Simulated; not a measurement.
**H4OSiSnZn (SMILES [O]1[Zn][SiH2][SnH2]1): density, localisation and related maps**

```xyz
8

O    -0.1149   -1.5739    1.4219
Zn    0.7583   -0.0267    1.9159
Si    0.5828    1.3470   -0.0104
Sn   -0.5871   -0.9643   -0.4148
H     1.7961    1.6361   -0.8208
H    -0.2944    2.5478    0.0198
H    -2.2899   -0.9520   -0.5661
H     0.1492   -2.0140   -1.5455
```

Geometry: PBE0-D4/def2-TZVP; core potentials replace the inner electrons of Sn.

Computed with RKS PBE0-D4/def2-TZVPP.

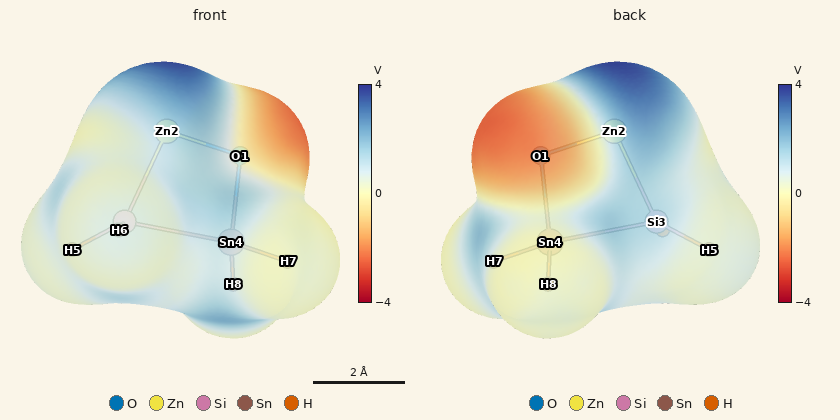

Figure 1. The electrostatic potential painted on the density surface at 0.004 e/bohr³, seen from the front and from behind; red is negative and blue positive.

Q: Which sites attract a positive test charge, and which a negative one?

A: A positive charge is drawn to the negative regions and a negative charge to the positive ones. The most negative region (about −2.4 V) lies over O1, the most positive (about +3.7 V) over Zn2. O1 is a likely acceptor of a hydrogen bond.

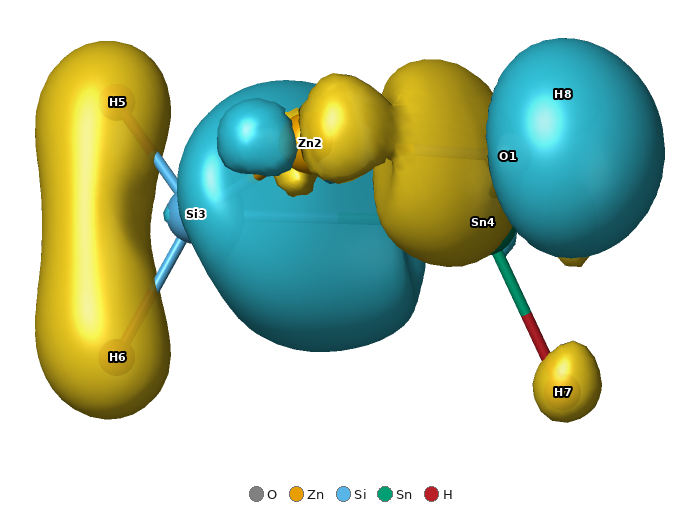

Figure 2. The HOMO−1 at ±0.1 Å⁻³ᐟ² (yellow and cyan are the two phases), seen from one side.

Q: Describe this orbital and give its energy.

A: It lies mainly on O1 (about 45 %), Si3 (about 20 %), Sn4 (about 15 %) and Zn2 (about 10 %). Its energy is −7.28 eV.

Time and hardware: the PBE0-D4/def2-TZVPP single point behind this (8 atoms in its input) took 3.8 s of wall time on 4 threads of Arm Neoverse V2. Launch command: `dft run in.yaml --threads 4 --pin off --events-out ev --progress --plain --max-ram 10444MiB`. The host was shared, so the time is rough. The program was a development build.
